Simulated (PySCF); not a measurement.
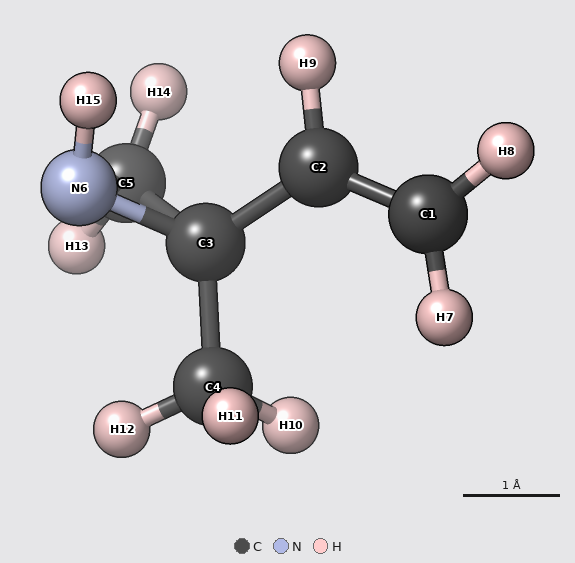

The structure as given in the input (ball-and-stick view, seen at a tilt; atoms are numbered from 1 in the order of the input). Bond lengths as drawn: C–C 1.34 to 1.51 Å, C–H 1.09 to 1.10 Å, C–N 1.45 to 1.47 Å and H–N 1.02 Å.

## What a change does: excited-state calculation on C5H9N

System: C5H9N, SMILES C=C[C@]1(C)CN1.
Method of run A: TDDFT HF/def2-SVPD, vertical, gas phase, core orbitals frozen in the response (PySCF 2.14.0).

The geometry comes from this level: PBE0-D3(BJ)/def2-SVP. Text and figures count atoms from 1; the logs count them from 0 in places.

**Input file, run A**
```
{"job": {"kind": "uv", "xc": "HF", "basis": "def2-SVPD", "ip": true}, "charge": 0, "multiplicity": 1}
C      1.886779     0.680015     0.955427
C      1.088618    -0.280365     0.483209
C     -0.244267    -0.093616    -0.137483
C     -0.766759     1.312148    -0.265568
C     -1.201809    -1.225865     0.023560
N     -0.577119    -0.981444    -1.257387
H      1.599929     1.734297     0.928363
H      2.859345     0.440891     1.391410
H      1.425961    -1.324259     0.538250
H     -0.893101     1.781116     0.722191
H     -0.076362     1.931774    -0.858494
H     -1.737025     1.303625    -0.779508
H     -2.274023    -1.006113     0.078358
H     -0.884277    -2.084063     0.627562
H      0.179948    -1.642377    -1.429635
```

The first line tells a small driver script what to run in PySCF; the rest is the geometry in Å.

Hardware: 1 CPU thread, shared host.

**Output (run A)**
```
final grid: 115384 points
cycle   1  E = -248.7114974023  dE =  1.338e+00  |g| = 4.755e-01  |ddm| = 7.093e+00
cycle   2  E = -248.7823125611  dE = -7.082e-02  |g| = 1.786e-01  |ddm| = 1.604e+00
cycle   3  E = -248.7903918854  dE = -8.079e-03  |g| = 7.296e-02  |ddm| = 6.697e-01
cycle   4  E = -248.7920484764  dE = -1.657e-03  |g| = 1.353e-02  |ddm| = 2.296e-01
cycle   5  E = -248.7921119285  dE = -6.345e-05  |g| = 3.914e-03  |ddm| = 5.589e-02
cycle   6  E = -248.7921205360  dE = -8.608e-06  |g| = 1.356e-03  |ddm| = 2.058e-02
cycle   7  E = -248.7921218352  dE = -1.299e-06  |g| = 4.204e-04  |ddm| = 8.308e-03
cycle   8  E = -248.7921219758  dE = -1.406e-07  |g| = 1.096e-04  |ddm| = 3.450e-03
cycle   9  E = -248.7921219826  dE = -6.835e-09  |g| = 4.288e-05  |ddm| = 6.506e-04
cycle  10  E = -248.7921219836  dE = -9.555e-10  |g| = 1.447e-05  |ddm| = 2.279e-04
converged SCF energy = -248.7921219836

Static polarisability (au): isotropic 65.977, principal 53.489 60.619 83.822

Singlet excitations
state   eV       nm        f      main configurations
  1   7.1903    172.4   0.57574   H->L+3 0.45, H->L+2 0.19, H->L+4 0.18
  2   7.4245    167.0   0.07933   H->L 0.65, H->L+2 0.13
  3   8.0644    153.7   0.01859   H->L+1 0.61
  4   8.4606    146.5   0.01450   H->L+2 0.32, H->L 0.18, H-1->L 0.09
  5   8.6798    142.8   0.02602   H->L+5 0.38, H->L+1 0.19, H-1->L+2 0.10
  6   9.1600    135.4   0.00618   H-1->L+3 0.14, H->L+5 0.09, H-4->L+3 0.09
  7   9.2505    134.0   0.02027   H->L+4 0.34, H->L+3 0.22, H->L+7 0.14
  8   9.4236    131.6   0.00968   H->L+6 0.21, H-1->L+2 0.10, H-4->L+3 0.08
  9   9.6175    128.9   0.01274   H->L+6 0.26, H-1->L+3 0.20
 10   9.8094    126.4   0.02864   H->L+7 0.52

Triplet excitations (Tamm-Dancoff, eV): 3.6444 7.1792 7.7688 7.9357
```

The input of run B differs as follows (lines with − go, lines with + come):
```diff
-"xc": "HF"
+"xc": "PBE0"
```

How does run B compare with run A?

The total energies belong to different methods, so their difference says nothing on which is more stable or more accurate. The HOMO goes from −9.44 to −6.82 eV. The LUMO goes from 2.71 to 0.03 eV. The dipole moment goes from 1.53 to 1.30 D. The lowest excitation goes from 7.19 to 6.09 eV. The strongest computed line goes from 7.19 to 6.09 eV (the strongest in each run, whichever transition that is). The method changes from HF to PBE0. The SCF takes 13 iterations against 10.

**Output (run B)**
```
coarse grid: 12072 points
cycle   1  E = -250.1009626528  dE =  6.616e-01  |g| = 3.720e-01  |ddm| = 8.245e+00
cycle   2  E = -250.0994546493  dE =  1.508e-03  |g| = 3.964e-01  |ddm| = 2.419e+00
cycle   3  E = -250.1387346337  dE = -3.928e-02  |g| = 5.349e-02  |ddm| = 1.214e+00
cycle   4  E = -250.1391698746  dE = -4.352e-04  |g| = 2.975e-02  |ddm| = 1.905e-01
cycle   5  E = -250.1393749864  dE = -2.051e-04  |g| = 5.255e-03  |ddm| = 7.708e-02
cycle   6  E = -250.1393801492  dE = -5.163e-06  |g| = 2.620e-03  |ddm| = 1.713e-02
final grid: 115384 points
cycle   7  E = -250.1735654713  dE = -4.709e-05  |g| = 9.713e-03  |ddm| = 2.800e-01
cycle   8  E = -250.1735455580  dE =  1.991e-05  |g| = 1.317e-02  |ddm| = 6.473e-02
cycle   9  E = -250.1735900902  dE = -4.453e-05  |g| = 1.817e-03  |ddm| = 3.575e-02
cycle  10  E = -250.1735909284  dE = -8.382e-07  |g| = 2.992e-04  |ddm| = 3.868e-03
cycle  11  E = -250.1735909477  dE = -1.932e-08  |g| = 1.292e-04  |ddm| = 8.812e-04
cycle  12  E = -250.1735909517  dE = -3.959e-09  |g| = 2.726e-05  |ddm| = 3.915e-04
cycle  13  E = -250.1735909518  dE = -1.527e-10  |g| = 1.088e-05  |ddm| = 1.113e-04
converged SCF energy = -250.1735909518

Static polarisability (au): isotropic 69.239, principal 55.409 64.708 87.600

Singlet excitations
state   eV       nm        f      main configurations
  1   6.0901    203.6   0.24391   H->L 0.86, H-1->L 0.09
  2   6.4454    192.4   0.02922   H->L+1 0.92
  3   6.9811    177.6   0.01398   H->L+2 0.93
  4   7.2557    170.9   0.01597   H->L+3 0.84
  5   7.3851    167.9   0.18310   H-1->L 0.68, H-2->L 0.10, H->L+3 0.08
  6   7.5628    163.9   0.04242   H->L+4 0.69, H-1->L+1 0.10, H->L+5 0.09
  7   7.8664    157.6   0.02342   H-1->L+1 0.64, H->L+4 0.19
  8   8.0062    154.9   0.02217   H->L+5 0.69, H-1->L+1 0.14
  9   8.0475    154.1   0.02423   H-3->L 0.40, H-2->L 0.30, H-4->L 0.12
 10   8.2352    150.6   0.01144   H-2->L 0.41, H-4->L 0.39, H-3->L 0.11

Triplet excitations (Tamm-Dancoff, eV): 4.1315 6.1144 6.3018 6.8482
Vertical ionisation energy (delta-SCF) = 8.7475 eV
```

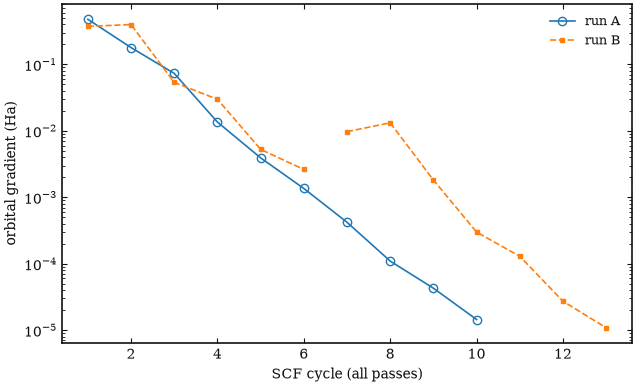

Convergence of the two runs: orbital gradient against the SCF cycle. A break in a curve parts two SCF passes (coarse and final grid). Run A takes 10 cycles in all, and run B takes 13.

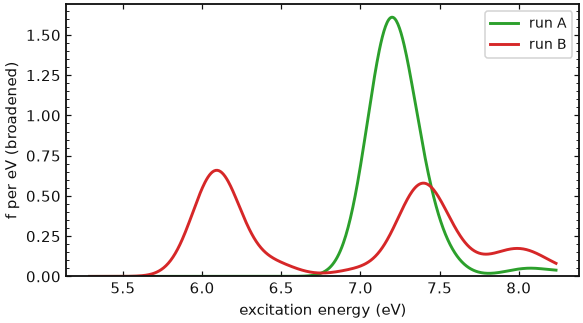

Absorption of the two runs from their computed states, each broadened by a Gaussian of 0.35 eV full width; the range ends where the shorter list of states ends.

**The two runs side by side**

| quantity | run A | run B |
| --- | --- | --- |
| outcome | converged | converged |
| total energy (hartree) | −248.792122 | −250.173591 |
| HOMO (eV) | −9.44 | −6.82 |
| LUMO (eV) | 2.71 | 0.03 |
| dipole moment (D) | 1.53 | 1.30 |
| lowest excitation (eV) | 7.19 | 6.09 |
| SCF iterations | 10 | 13 |
| strongest computed line (eV) | 7.19 | 6.09 |
| basis functions | 192 | 192 |
| wall time (shared host) | 20 s | 48 s |

For run A: Checks after the run noted: ip_vertical: SCF of the ion did not converge.
